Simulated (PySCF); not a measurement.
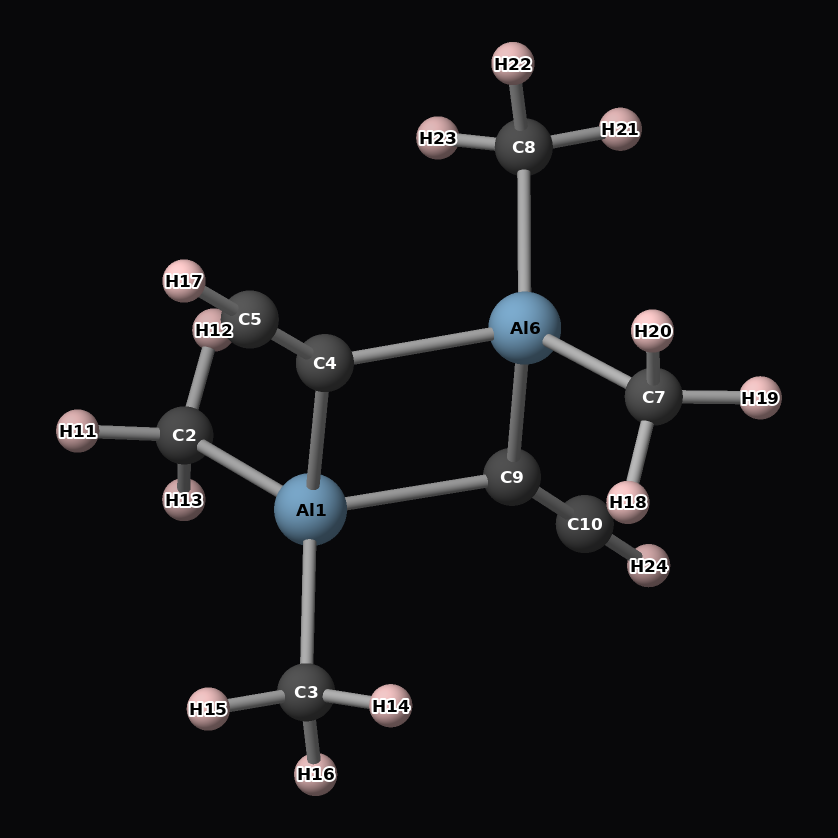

The geometry was computed by an optimisation with PBE0-D3(BJ)/def2-SVP. No frequency run is at hand to confirm it as a minimum. Level of theory: delta-SCF UKS SCAN, pcX-2 on the ionised atom (unc-x2c-TZVPall on a metal), pcseg-1 elsewhere, spin-free X2C (PySCF 2.14.0).

Give the core-electron binding energies (to vacuum; p and d levels without spin–orbit splitting) of Al1 1s, Al1 2p, C2 1s, C4 1s, C5 1s.

| atom | level | binding energy (eV) |
| --- | --- | --- |
| Al1 | 1s | 1565.8 |
| Al1 | 2p | 79.5 |
| C2 | 1s | 289.1 |
| C4 | 1s | 290.1 |
| C5 | 1s | 290.5 |

The PySCF run behind this (24 atoms in its input) took 61 s of wall time on 2 threads of Intel Xeon 6975P-C, with a peak memory of 1.3 GiB. The host was shared, so the time is rough.
